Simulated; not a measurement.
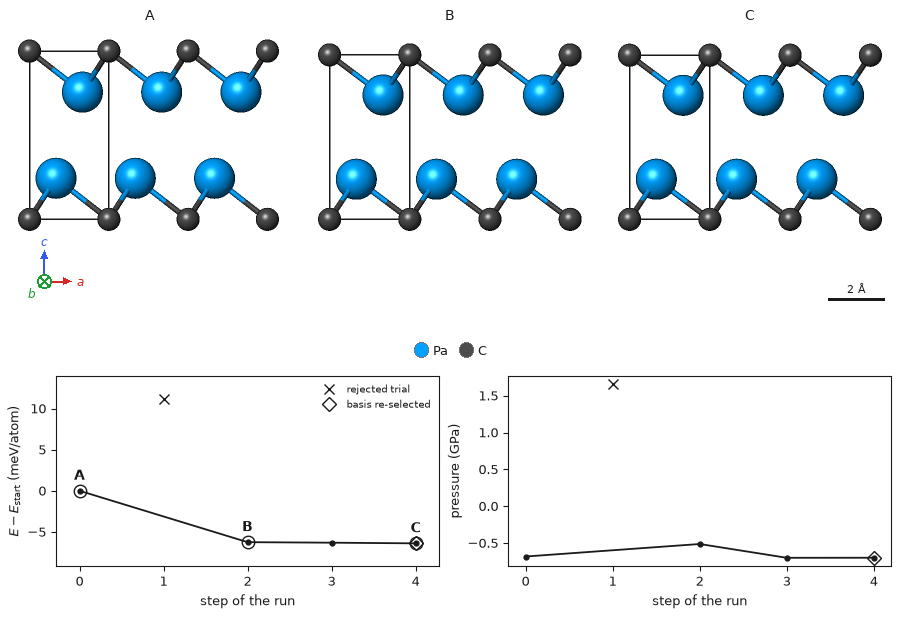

Frames of a relaxation of solid Pa$_{2}$C (built on the antiCdI2 type), marked on the history of the run. The picture is a ball-and-stick view of the cell of the calculation, repeated 3 × 1 × 1 with one cell outlined, seen along the b axis.

Method: DFT PBEsol, scalar-relativistic, plane waves, PAW.

The input:
```yaml
crystal:
  lattice:
    - [3.303178646, 0.0, 0.0]
    - [-1.651589323, 2.8606366206, 0.0]
    - [0.0, 0.0, 6.0723163116]
  atoms:
    - { symbol: Pa, position: [0.3333333333, 0.6666666667, 0.2440519539], spin: 0.05 }
    - { symbol: Pa, position: [0.6666666667, 0.3333333333, 0.7559480461], spin: 0.05 }
    - { symbol: C, position: [0.0, 0.0, 0.0] }
basis:
  ecutwfc: 420
  ecutrho_ratio: 4
kpoints:
  mp_grid: { grid: [10, 10, 6] }
hamiltonian:
  xc: pbesol
scf:
  occupations: { method: gaussian, width: 0.05 }
  lower_state_search: "off"
output:
  forces: true
  stress: true
  eigenvalues: true
  populations: true
magnetization:
  spin_polarized: true
relax:
  f_tol: 0.01
  max_steps: 40
  cell: { stress_tol: 0.1, fix: [volume] }
checkpoint:
  read: start.run
  write: ck
  compress: false
  write_wavefunctions: false
  write_every: 100000
```

Run as
```bash
dft run input.yaml --threads 4 --pin off --max-ram 4096MiB --backend cpu --events-out ev --progress --plain --runs-dir out
```

Question: Describe the path.

Answer: The energy falls by 6.4 meV per atom in 2 accepted moves (4 points after the start). Largest force component: 0.25 eV/Å at the start, 0.0041 eV/Å at the end. Pressure: −0.68 GPa at the start and −0.70 GPa at the end. The line search rejected the trial step at point 1 of the run. The SCF was repeated once at an unchanged geometry on a basis and grid sized afresh for the cell, which shifted the energy by 0.1 meV per atom at most. No atom moves by more than 0.005 Å relative to the cell. The drawn cell changes at constant volume: a = b 3.303 → 3.345 Å (+1.3 %), c 6.072 → 5.921 Å (−2.5 %). Near-neighbour distances that change, for instance: Pa1–Pa2 3.647 → 3.591 Å, Pa1–Pa2 (another image) 3.524 → 3.479 Å, Pa1–Pa1 3.303 → 3.345 Å. The space group stays P-3m1 (No. 164). The program noted that the starting moments weren't kept. From step 0 to 2: energy −6.2 meV per atom. From step 2 to 4: energy −0.1 meV per atom.

| step | E − E(0), meV/atom | largest force component, eV/Å | pressure, GPa | note |
| --- | --- | --- | --- | --- |
| 0 | 0.00 | 0.2525 | -0.68 |  |
| 1 | 11.17 | 0.8875 | 1.65 | rejected |
| 2 | -6.24 | 0.0441 | -0.51 |  |
| 3 | -6.31 | 0.0041 | -0.70 |  |
| 4 | -6.39 | 0.0041 | -0.70 | same geometry, new basis |

A run of the PBEsol fixed-volume relaxation behind this (3 atoms in its input) took 21 s of wall time on 4 threads of Arm Neoverse V1, with a peak memory of 0.54 GiB. The host was shared with other jobs. The program was a development build.
